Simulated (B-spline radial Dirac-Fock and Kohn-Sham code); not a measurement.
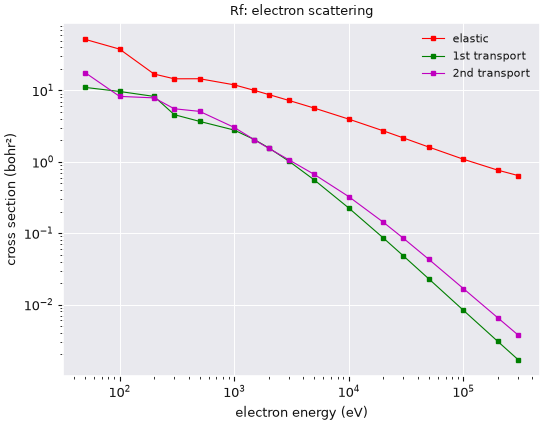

**Figure.** Integrated elastic and transport cross sections for electrons against energy. System: the rutherfordium atom. Method: Dirac partial waves in the static Dirac–Fock field with Furness–McCarthy exchange, no polarisation or absorption (computed with a B-spline radial atomic code).

The elastic and first transport cross sections are 52.0 and 11.0 bohr² at 50.0 eV, 7.25 and 1.02 bohr² at 3.00 keV and 0.643 and 0.00170 bohr² at 300 keV. Their ratio goes from 4.7 through a lowest value of 2.1 at 200 eV and then grows to 380 as the scattering turns forward. The model is rough under about 200 eV.
